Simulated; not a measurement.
Abstraction of H: GaH(SH)2 + In(CH2)(CH3)(OH) → Ga(SH)2 + In(CH3)2(OH)

Species: GaH(SH)2, singlet; In(CH2)(CH3)(OH), doublet; Ga(SH)2, doublet; In(CH3)2(OH), singlet. A radical takes H: the energy is the difference in strength between the Ga–H bond broken and the C–H bond made.

Shapes, held fixed at every level: PBE0-D4/def2-TZVP. Flexible molecules stand in one conformer, not always the lowest. Programs: an electronic-structure code. Electronic energies: no zero-point or thermal term.

```csv
level,kind,ΔE (kJ/mol),core time (sum over the molecules)
HF/def2-TZVPP,Hartree–Fock,-70.0,–
r2SCAN-D4/def2-TZVPP,meta-GGA,-99.9,64 s
PBE0-D4/def2-TZVPP,global hybrid,-108.3,44 s
wB97M-V/def2-TZVPP,range-separated hybrid,-107.1,2.3 min
wB97X-V/def2-TZVPP,range-separated hybrid,-96.5,1.7 min
B2PLYP/def2-TZVPP,double hybrid,-107.1,68 s
MP2/def2-TZVPP,perturbation theory,-109.7,–
```

MP2/def2-TZVPP gives ΔE = -109.7 kJ/mol; the levels span -109.7 to -70.0. The median of the levels is -107.1. No measured value is set beside it here. Open shells run unrestricted unless RO is named. For atoms past krypton def2 sets carry core potentials with scalar relativity. Relativity is left out for Ga unless named. Correlated rows may include outer-core shells of Ga, In, which these sets cover unevenly. Core time is wall time times threads, on shared x86 and Arm servers, and rough.

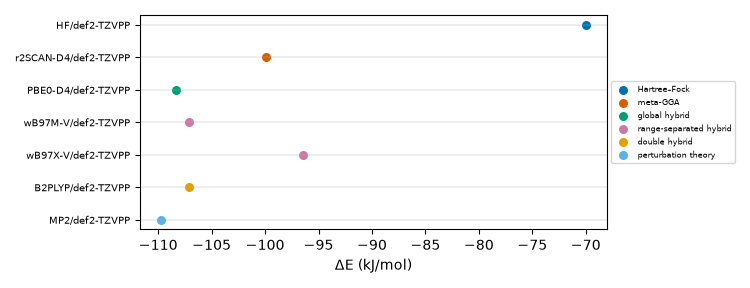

The values of the table, level by level.

Run times: 26 timed runs behind this (inputs of 5 to 11 atoms) took 2.1 s to 2.4 min of wall time each (median 7 s), on 2 to 4 threads of AMD EPYC 7R13 or Arm Neoverse V1 (where recorded), plus one NVIDIA H100 GPU for 2 of the runs. Some hosts and some GPUs were shared, and the program was a development build.
